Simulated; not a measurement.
## SiNH6Cl: molecular dynamics (part 1 of 3)

System: SiNH6Cl.
Method: RKS B3LYP/6-31G*.

It belongs to a series of runs on one base structure; here: dynamics from the highest image of the converged band. Figures and captions count atoms from 1; the log counts them from 0 in places.

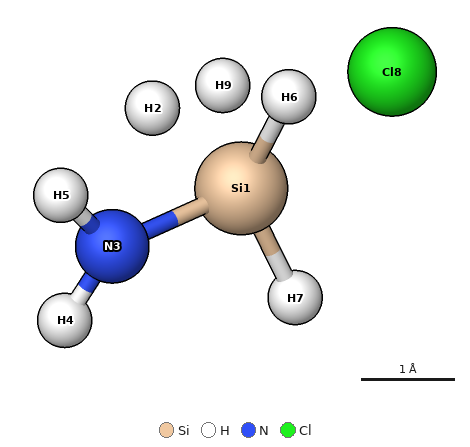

*The structure as given in the input (ball-and-stick view, seen at a tilt; atoms are numbered from 1 in the order of the input).*

Bond lengths as drawn: H–N 1.01 Å, H–Si 1.47 Å and N–Si 1.72 Å.

**Results in brief**

| quantity | value |
| --- | --- |
| outcome | finished |
| mean temperature over the second half | 1236 K |
| trajectory | 200 steps, 100 fs |
| ensemble | nve |
| temperature in the input | 100.0 K |
| time step | 0.5 fs |
| potential energy (last step) | −21987.9848 eV |
| mean-field energy (last step) | −21987.9848 eV |
| largest force (length of the vector) (last step) | 5.272 eV/Å |
| hardware | 1 thread of Arm Neoverse V2, 24 GiB of memory available, shared host |
| wall time | 7 min |
| peak memory | 0.12 GiB |

**Notes**

So short a trajectory is not equilibrated.

**Input**
```yaml
crystal:
  periodic: [false, false, false]
  atoms:
    - { symbol: Si, position_ang: [-0.114148, 0.000493, -0.205176] }
    - { symbol: H, position_ang: [0.072806, -0.001499, 1.55799] }
    - { symbol: "N", position_ang: [1.582052, 0.000143, -0.477088] }
    - { symbol: H, position_ang: [2.145602, -0.839473, -0.4089] }
    - { symbol: H, position_ang: [2.146258, 0.839165, -0.407042] }
    - { symbol: H, position_ang: [-0.522546, 1.34834, -0.609095] }
    - { symbol: H, position_ang: [-0.523565, -1.346152, -0.612058] }
    - { symbol: Cl, position_ang: [-2.495556, 0.000171, 0.903959] }
    - { symbol: H, position_ang: [-0.778104, -0.001186, 1.561609] }
basis:
  gaussian: { orbitals: "6-31G*" }
hamiltonian:
  xc: b3lyp
md:
  timestep: 0.5
  n_steps: 200
  ensemble: nve
  temperature: 100.0
  initial_velocities: maxwell_boltzmann
  seed: 8715
```

Launch command:
```bash
dft run input.yaml --threads 1 --pin off --max-ram 2048MiB --backend cpu --events-out ev --progress --plain --runs-dir out
```

**Log**
```
Engine: dft, aarch64-unknown-linux-gnu
Functional definition: B3LYP
  parameter a0 = 0.2
  parameter ax = 0.72
  parameter ac = 0.81
  exchange = (1 - a0 - ax)*slater_x + ax*b88_x + a0*exact_x
  correlation = (1 - ac)*vwn_rpa_c + ac*lyp_c
726 factors; integrals over basis functions are off by at most 7.7e-4 eV
mean field evaluation 1: about -21980.7754 eV, gradient 5.5e1 eV
mean field evaluation 2: about -21966.0198 eV, gradient 9.1e1 eV
mean field evaluation 4: about -21986.8675 eV, gradient 4.6e0 eV
mean field evaluation 8: about -21986.9406 eV, gradient 1.9e-2 eV
mean field -21986.94057166 eV, -808.0051627247 hartree, gradient 3.9e-5 eV, S^2 0.000000; 0 other end points of the search recorded, 0 dependent functions left out
the calculation of the forces begins
reference -21986.94081325 eV, -808.0051716030 hartree; 22, 22 occupied and 43, 43 virtual orbitals, 726 factors
md step     0: t =     0.00 fs  T =   100.0 K  F+E_penalty+E_count = -21986.94057166 eV  E_kin = 0.090482 eV  conserved = -21986.85008966 eV  (24 SCF iters)
these checks for a lower state are left out or cut short: starts, cluster_reference, orbital_swaps, neighbouring_geometries, increment
726 factors; integrals over basis functions are off by at most 7.8e-4 eV
mean field evaluation 16: about -21986.9392 eV, gradient 3.5e-1 eV
mean field -21986.93963016 eV, -808.0051281254 hartree, gradient 1.1e-5 eV, S^2 0.000000; 0 other end points of the search recorded, 0 dependent functions left out
the calculation of the forces begins
reference -21986.93987169 eV, -808.0051370017 hartree; 22, 22 occupied and 43, 43 virtual orbitals, 726 factors
md step     1: t =     0.50 fs  T =    99.0 K  F+E_penalty+E_count = -21986.93963016 eV  E_kin = 0.089550 eV  conserved = -21986.85008064 eV  (23 SCF iters)
[... from here on the SCF iterations and repeated set-up lines of each step are left out, up to the last step ...]
md step     2: t =     1.00 fs  T =    96.0 K  F+E_penalty+E_count = -21986.93693930 eV  E_kin = 0.086881 eV  conserved = -21986.85005797 eV  (23 SCF iters)
md step     3: t =     1.50 fs  T =    91.5 K  F+E_penalty+E_count = -21986.93285314 eV  E_kin = 0.082826 eV  conserved = -21986.85002698 eV  (23 SCF iters)
md step     4: t =     2.00 fs  T =    86.1 K  F+E_penalty+E_count = -21986.92785718 eV  E_kin = 0.077863 eV  conserved = -21986.84999448 eV  (23 SCF iters)
md step     5: t =     2.50 fs  T =    80.1 K  F+E_penalty+E_count = -21986.92246164 eV  E_kin = 0.072495 eV  conserved = -21986.84996667 eV  (23 SCF iters)
md step     6: t =     3.00 fs  T =    74.2 K  F+E_penalty+E_count = -21986.91710606 eV  E_kin = 0.067159 eV  conserved = -21986.84994712 eV  (23 SCF iters)
md step     7: t =     3.50 fs  T =    68.7 K  F+E_penalty+E_count = -21986.91210139 eV  E_kin = 0.062165 eV  conserved = -21986.84993600 eV  (23 SCF iters)
md step     8: t =     4.00 fs  T =    63.8 K  F+E_penalty+E_count = -21986.90762137 eV  E_kin = 0.057689 eV  conserved = -21986.84993207 eV  (23 SCF iters)
md step     9: t =     4.50 fs  T =    59.5 K  F+E_penalty+E_count = -21986.90373016 eV  E_kin = 0.053798 eV  conserved = -21986.84993181 eV  (23 SCF iters)
md step    10: t =     5.00 fs  T =    55.8 K  F+E_penalty+E_count = -21986.90043278 eV  E_kin = 0.050500 eV  conserved = -21986.84993257 eV  (23 SCF iters)
md step    11: t =     5.50 fs  T =    52.8 K  F+E_penalty+E_count = -21986.89771767 eV  E_kin = 0.047785 eV  conserved = -21986.84993290 eV  (23 SCF iters)
md step    12: t =     6.00 fs  T =    50.4 K  F+E_penalty+E_count = -21986.89557716 eV  E_kin = 0.045644 eV  conserved = -21986.84993341 eV  (23 SCF iters)
md step    13: t =     6.50 fs  T =    48.7 K  F+E_penalty+E_count = -21986.89400014 eV  E_kin = 0.044065 eV  conserved = -21986.84993560 eV  (23 SCF iters)
md step    14: t =     7.00 fs  T =    47.5 K  F+E_penalty+E_count = -21986.89295055 eV  E_kin = 0.043010 eV  conserved = -21986.84994069 eV  (22 SCF iters)
md step    15: t =     7.50 fs  T =    46.9 K  F+E_penalty+E_count = -21986.89235060 eV  E_kin = 0.042402 eV  conserved = -21986.84994818 eV  (22 SCF iters)
md step    16: t =     8.00 fs  T =    46.6 K  F+E_penalty+E_count = -21986.89208619 eV  E_kin = 0.042130 eV  conserved = -21986.84995624 eV  (22 SCF iters)
md step    17: t =     8.50 fs  T =    46.5 K  F+E_penalty+E_count = -21986.89203498 eV  E_kin = 0.042073 eV  conserved = -21986.84996239 eV  (22 SCF iters)
md step    18: t =     9.00 fs  T =    46.6 K  F+E_penalty+E_count = -21986.89210419 eV  E_kin = 0.042139 eV  conserved = -21986.84996523 eV  (22 SCF iters)
md step    19: t =     9.50 fs  T =    46.7 K  F+E_penalty+E_count = -21986.89225532 eV  E_kin = 0.042291 eV  conserved = -21986.84996427 eV  (22 SCF iters)
md step    20: t =    10.00 fs  T =    47.0 K  F+E_penalty+E_count = -21986.89250426 eV  E_kin = 0.042543 eV  conserved = -21986.84996166 eV  (22 SCF iters)
md step    21: t =    10.50 fs  T =    47.4 K  F+E_penalty+E_count = -21986.89289098 eV  E_kin = 0.042931 eV  conserved = -21986.84996013 eV  (25 SCF iters)
md step    22: t =    11.00 fs  T =    48.0 K  F+E_penalty+E_count = -21986.89343778 eV  E_kin = 0.043476 eV  conserved = -21986.84996202 eV  (22 SCF iters)
md step    23: t =    11.50 fs  T =    48.8 K  F+E_penalty+E_count = -21986.89411550 eV  E_kin = 0.044148 eV  conserved = -21986.84996757 eV  (23 SCF iters)
md step    24: t =    12.00 fs  T =    49.6 K  F+E_penalty+E_count = -21986.89483769 eV  E_kin = 0.044862 eV  conserved = -21986.84997526 eV  (23 SCF iters)
md step    25: t =    12.50 fs  T =    50.3 K  F+E_penalty+E_count = -21986.89548542 eV  E_kin = 0.045503 eV  conserved = -21986.84998193 eV  (23 SCF iters)
md step    26: t =    13.00 fs  T =    50.8 K  F+E_penalty+E_count = -21986.89595531 eV  E_kin = 0.045971 eV  conserved = -21986.84998403 eV  (22 SCF iters)
md step    27: t =    13.50 fs  T =    51.1 K  F+E_penalty+E_count = -21986.89621160 eV  E_kin = 0.046232 eV  conserved = -21986.84998006 eV  (22 SCF iters)
md step    28: t =    14.00 fs  T =    51.2 K  F+E_penalty+E_count = -21986.89631687 eV  E_kin = 0.046347 eV  conserved = -21986.84996964 eV  (22 SCF iters)
md step    29: t =    14.50 fs  T =    51.4 K  F+E_penalty+E_count = -21986.89643296 eV  E_kin = 0.046477 eV  conserved = -21986.84995573 eV  (22 SCF iters)
md step    30: t =    15.00 fs  T =    51.8 K  F+E_penalty+E_count = -21986.89678026 eV  E_kin = 0.046838 eV  conserved = -21986.84994181 eV  (22 SCF iters)
md step    31: t =    15.50 fs  T =    52.7 K  F+E_penalty+E_count = -21986.89757497 eV  E_kin = 0.047642 eV  conserved = -21986.84993270 eV  (22 SCF iters)
md step    32: t =    16.00 fs  T =    54.2 K  F+E_penalty+E_count = -21986.89895800 eV  E_kin = 0.049026 eV  conserved = -21986.84993157 eV  (23 SCF iters)
md step    33: t =    16.50 fs  T =    56.4 K  F+E_penalty+E_count = -21986.90094615 eV  E_kin = 0.051007 eV  conserved = -21986.84993895 eV  (23 SCF iters)
md step    34: t =    17.00 fs  T =    59.1 K  F+E_penalty+E_count = -21986.90342254 eV  E_kin = 0.053469 eV  conserved = -21986.84995309 eV  (23 SCF iters)
md step    35: t =    17.50 fs  T =    62.1 K  F+E_penalty+E_count = -21986.90616730 eV  E_kin = 0.056197 eV  conserved = -21986.84997007 eV  (23 SCF iters)
md step    36: t =    18.00 fs  T =    65.1 K  F+E_penalty+E_count = -21986.90891679 eV  E_kin = 0.058931 eV  conserved = -21986.84998596 eV  (23 SCF iters)
md step    37: t =    18.50 fs  T =    67.9 K  F+E_penalty+E_count = -21986.91142435 eV  E_kin = 0.061426 eV  conserved = -21986.84999820 eV  (23 SCF iters)
md step    38: t =    19.00 fs  T =    70.2 K  F+E_penalty+E_count = -21986.91350021 eV  E_kin = 0.063494 eV  conserved = -21986.85000632 eV  (23 SCF iters)
md step    39: t =    19.50 fs  T =    71.8 K  F+E_penalty+E_count = -21986.91502013 eV  E_kin = 0.065009 eV  conserved = -21986.85001148 eV  (23 SCF iters)
md step    40: t =    20.00 fs  T =    72.8 K  F+E_penalty+E_count = -21986.91590801 eV  E_kin = 0.065893 eV  conserved = -21986.85001493 eV  (23 SCF iters)
md step    41: t =    20.50 fs  T =    73.0 K  F+E_penalty+E_count = -21986.91611217 eV  E_kin = 0.066094 eV  conserved = -21986.85001795 eV  (23 SCF iters)
md step    42: t =    21.00 fs  T =    72.5 K  F+E_penalty+E_count = -21986.91558963 eV  E_kin = 0.065570 eV  conserved = -21986.85001956 eV  (23 SCF iters)
md step    43: t =    21.50 fs  T =    71.1 K  F+E_penalty+E_count = -21986.91431607 eV  E_kin = 0.064298 eV  conserved = -21986.85001836 eV  (23 SCF iters)
md step    44: t =    22.00 fs  T =    68.9 K  F+E_penalty+E_count = -21986.91231344 eV  E_kin = 0.062302 eV  conserved = -21986.85001152 eV  (25 SCF iters)
md step    45: t =    22.50 fs  T =    66.0 K  F+E_penalty+E_count = -21986.90968996 eV  E_kin = 0.059693 eV  conserved = -21986.84999739 eV  (23 SCF iters)
md step    46: t =    23.00 fs  T =    62.7 K  F+E_penalty+E_count = -21986.90666868 eV  E_kin = 0.056693 eV  conserved = -21986.84997602 eV  (23 SCF iters)
md step    47: t =    23.50 fs  T =    59.3 K  F+E_penalty+E_count = -21986.90358931 eV  E_kin = 0.053640 eV  conserved = -21986.84994906 eV  (23 SCF iters)
md step    48: t =    24.00 fs  T =    56.3 K  F+E_penalty+E_count = -21986.90087608 eV  E_kin = 0.050955 eV  conserved = -21986.84992097 eV  (23 SCF iters)
md step    49: t =    24.50 fs  T =    54.2 K  F+E_penalty+E_count = -21986.89897065 eV  E_kin = 0.049074 eV  conserved = -21986.84989696 eV  (23 SCF iters)
md step    50: t =    25.00 fs  T =    53.5 K  F+E_penalty+E_count = -21986.89825137 eV  E_kin = 0.048370 eV  conserved = -21986.84988113 eV  (23 SCF iters)
md step    51: t =    25.50 fs  T =    54.3 K  F+E_penalty+E_count = -21986.89896640 eV  E_kin = 0.049091 eV  conserved = -21986.84987559 eV  (23 SCF iters)
md step    52: t =    26.00 fs  T =    56.7 K  F+E_penalty+E_count = -21986.90120445 eV  E_kin = 0.051326 eV  conserved = -21986.84987889 eV  (23 SCF iters)
md step    53: t =    26.50 fs  T =    60.8 K  F+E_penalty+E_count = -21986.90491730 eV  E_kin = 0.055031 eV  conserved = -21986.84988645 eV  (23 SCF iters)
md step    54: t =    27.00 fs  T =    66.4 K  F+E_penalty+E_count = -21986.90998582 eV  E_kin = 0.060092 eV  conserved = -21986.84989361 eV  (22 SCF iters)
md step    55: t =    27.50 fs  T =    73.4 K  F+E_penalty+E_count = -21986.91629823 eV  E_kin = 0.066402 eV  conserved = -21986.84989599 eV  (23 SCF iters)
md step    56: t =    28.00 fs  T =    81.7 K  F+E_penalty+E_count = -21986.92381535 eV  E_kin = 0.073924 eV  conserved = -21986.84989180 eV  (23 SCF iters)
md step    57: t =    28.50 fs  T =    91.4 K  F+E_penalty+E_count = -21986.93259918 eV  E_kin = 0.082718 eV  conserved = -21986.84988153 eV  (23 SCF iters)
md step    58: t =    29.00 fs  T =   102.7 K  F+E_penalty+E_count = -21986.94280589 eV  E_kin = 0.092939 eV  conserved = -21986.84986702 eV  (23 SCF iters)
md step    59: t =    29.50 fs  T =   115.8 K  F+E_penalty+E_count = -21986.95465818 eV  E_kin = 0.104808 eV  conserved = -21986.84985006 eV  (23 SCF iters)
md step    60: t =    30.00 fs  T =   131.1 K  F+E_penalty+E_count = -21986.96841747 eV  E_kin = 0.118586 eV  conserved = -21986.84983134 eV  (25 SCF iters)
md step    61: t =    30.50 fs  T =   148.7 K  F+E_penalty+E_count = -21986.98437199 eV  E_kin = 0.134561 eV  conserved = -21986.84981085 eV  (25 SCF iters)
md step    62: t =    31.00 fs  T =   169.2 K  F+E_penalty+E_count = -21987.00284147 eV  E_kin = 0.153054 eV  conserved = -21986.84978754 eV  (25 SCF iters)
md step    63: t =    31.50 fs  T =   192.8 K  F+E_penalty+E_count = -21987.02419418 eV  E_kin = 0.174434 eV  conserved = -21986.84976047 eV  (25 SCF iters)
md step    64: t =    32.00 fs  T =   220.1 K  F+E_penalty+E_count = -21987.04886217 eV  E_kin = 0.199131 eV  conserved = -21986.84973114 eV  (25 SCF iters)
md step    65: t =    32.50 fs  T =   251.6 K  F+E_penalty+E_count = -21987.07733262 eV  E_kin = 0.227630 eV  conserved = -21986.84970260 eV  (25 SCF iters)
md step    66: t =    33.00 fs  T =   287.8 K  F+E_penalty+E_count = -21987.11010287 eV  E_kin = 0.260419 eV  conserved = -21986.84968372 eV  (25 SCF iters)
md step    67: t =    33.50 fs  T =   329.2 K  F+E_penalty+E_count = -21987.14756606 eV  E_kin = 0.297876 eV  conserved = -21986.84969003 eV  (25 SCF iters)
md step    68: t =    34.00 fs  T =   375.8 K  F+E_penalty+E_count = -21987.18980136 eV  E_kin = 0.340054 eV  conserved = -21986.84974768 eV  (25 SCF iters)
md step    69: t =    34.50 fs  T =   427.0 K  F+E_penalty+E_count = -21987.23622306 eV  E_kin = 0.386327 eV  conserved = -21986.84989566 eV  (24 SCF iters)
md step    70: t =    35.00 fs  T =   480.6 K  F+E_penalty+E_count = -21987.28504967 eV  E_kin = 0.434859 eV  conserved = -21986.85019086 eV  (24 SCF iters)
md step    71: t =    35.50 fs  T =   532.6 K  F+E_penalty+E_count = -21987.33256988 eV  E_kin = 0.481873 eV  conserved = -21986.85069694 eV  (24 SCF iters)
md step    72: t =    36.00 fs  T =   575.7 K  F+E_penalty+E_count = -21987.37236061 eV  E_kin = 0.520907 eV  conserved = -21986.85145410 eV  (24 SCF iters)
md step    73: t =    36.50 fs  T =   599.6 K  F+E_penalty+E_count = -21987.39496614 eV  E_kin = 0.542566 eV  conserved = -21986.85240034 eV  (23 SCF iters)
md step    74: t =    37.00 fs  T =   592.3 K  F+E_penalty+E_count = -21987.38919310 eV  E_kin = 0.535947 eV  conserved = -21986.85324624 eV  (24 SCF iters)
md step    75: t =    37.50 fs  T =   545.1 K  F+E_penalty+E_count = -21987.34666872 eV  E_kin = 0.493252 eV  conserved = -21986.85341684 eV  (23 SCF iters)
md step    76: t =    38.00 fs  T =   461.8 K  F+E_penalty+E_count = -21987.27015426 eV  E_kin = 0.417865 eV  conserved = -21986.85228892 eV  (24 SCF iters)
md step    77: t =    38.50 fs  T =   366.6 K  F+E_penalty+E_count = -21987.18159493 eV  E_kin = 0.331694 eV  conserved = -21986.84990105 eV  (23 SCF iters)
md step    78: t =    39.00 fs  T =   300.9 K  F+E_penalty+E_count = -21987.11983956 eV  E_kin = 0.272283 eV  conserved = -21986.84755615 eV  (24 SCF iters)
md step    79: t =    39.50 fs  T =   302.5 K  F+E_penalty+E_count = -21987.12080415 eV  E_kin = 0.273727 eV  conserved = -21986.84707694 eV  (22 SCF iters)
md step    80: t =    40.00 fs  T =   378.8 K  F+E_penalty+E_count = -21987.19166318 eV  E_kin = 0.342749 eV  conserved = -21986.84891399 eV  (24 SCF iters)
md step    81: t =    40.50 fs  T =   500.7 K  F+E_penalty+E_count = -21987.30468044 eV  E_kin = 0.453068 eV  conserved = -21986.85161254 eV  (24 SCF iters)
md step    82: t =    41.00 fs  T =   623.6 K  F+E_penalty+E_count = -21987.41768557 eV  E_kin = 0.564237 eV  conserved = -21986.85344901 eV  (25 SCF iters)
md step    83: t =    41.50 fs  T =   713.5 K  F+E_penalty+E_count = -21987.49940126 eV  E_kin = 0.645549 eV  conserved = -21986.85385177 eV  (25 SCF iters)
md step    84: t =    42.00 fs  T =   758.2 K  F+E_penalty+E_count = -21987.53931645 eV  E_kin = 0.686065 eV  conserved = -21986.85325182 eV  (23 SCF iters)
md step    85: t =    42.50 fs  T =   763.0 K  F+E_penalty+E_count = -21987.54270792 eV  E_kin = 0.690407 eV  conserved = -21986.85230078 eV  (24 SCF iters)
md step    86: t =    43.00 fs  T =   740.5 K  F+E_penalty+E_count = -21987.52140385 eV  E_kin = 0.669978 eV  conserved = -21986.85142550 eV  (23 SCF iters)
md step    87: t =    43.50 fs  T =   703.4 K  F+E_penalty+E_count = -21987.48719773 eV  E_kin = 0.636415 eV  conserved = -21986.85078296 eV  (25 SCF iters)
md step    88: t =    44.00 fs  T =   661.7 K  F+E_penalty+E_count = -21987.44908963 eV  E_kin = 0.598721 eV  conserved = -21986.85036876 eV  (25 SCF iters)
md step    89: t =    44.50 fs  T =   622.1 K  F+E_penalty+E_count = -21987.41301796 eV  E_kin = 0.562900 eV  conserved = -21986.85011763 eV  (25 SCF iters)
md step    90: t =    45.00 fs  T =   588.7 K  F+E_penalty+E_count = -21987.38262802 eV  E_kin = 0.532667 eV  conserved = -21986.84996073 eV  (25 SCF iters)
md step    91: t =    45.50 fs  T =   564.0 K  F+E_penalty+E_count = -21987.36020155 eV  E_kin = 0.510353 eV  conserved = -21986.84984860 eV  (26 SCF iters)
md step    92: t =    46.00 fs  T =   550.0 K  F+E_penalty+E_count = -21987.34737197 eV  E_kin = 0.497620 eV  conserved = -21986.84975167 eV  (26 SCF iters)
md step    93: t =    46.50 fs  T =   548.1 K  F+E_penalty+E_count = -21987.34554660 eV  E_kin = 0.495887 eV  conserved = -21986.84965945 eV  (26 SCF iters)
md step    94: t =    47.00 fs  T =   559.8 K  F+E_penalty+E_count = -21987.35605789 eV  E_kin = 0.506481 eV  conserved = -21986.84957672 eV  (25 SCF iters)
md step    95: t =    47.50 fs  T =   586.4 K  F+E_penalty+E_count = -21987.38009608 eV  E_kin = 0.530575 eV  conserved = -21986.84952118 eV  (25 SCF iters)
md step    96: t =    48.00 fs  T =   628.8 K  F+E_penalty+E_count = -21987.41844516 eV  E_kin = 0.568918 eV  conserved = -21986.84952693 eV  (25 SCF iters)
md step    97: t =    48.50 fs  T =   686.7 K  F+E_penalty+E_count = -21987.47098704 eV  E_kin = 0.621336 eV  conserved = -21986.84965066 eV  (25 SCF iters)
md step    98: t =    49.00 fs  T =   758.1 K  F+E_penalty+E_count = -21987.53590179 eV  E_kin = 0.685928 eV  conserved = -21986.84997375 eV  (25 SCF iters)
md step    99: t =    49.50 fs  T =   837.7 K  F+E_penalty+E_count = -21987.60854276 eV  E_kin = 0.757948 eV  conserved = -21986.85059470 eV  (24 SCF iters)
md step   100: t =    50.00 fs  T =   915.8 K  F+E_penalty+E_count = -21987.68017865 eV  E_kin = 0.828598 eV  conserved = -21986.85158046 eV  (24 SCF iters)
md step   101: t =    50.50 fs  T =   977.6 K  F+E_penalty+E_count = -21987.73736690 eV  E_kin = 0.884512 eV  conserved = -21986.85285479 eV  (24 SCF iters)
md step   102: t =    51.00 fs  T =  1005.3 K  F+E_penalty+E_count = -21987.76363428 eV  E_kin = 0.909609 eV  conserved = -21986.85402488 eV  (24 SCF iters)
md step   103: t =    51.50 fs  T =   985.3 K  F+E_penalty+E_count = -21987.74580133 eV  E_kin = 0.891504 eV  conserved = -21986.85429759 eV  (23 SCF iters)
```
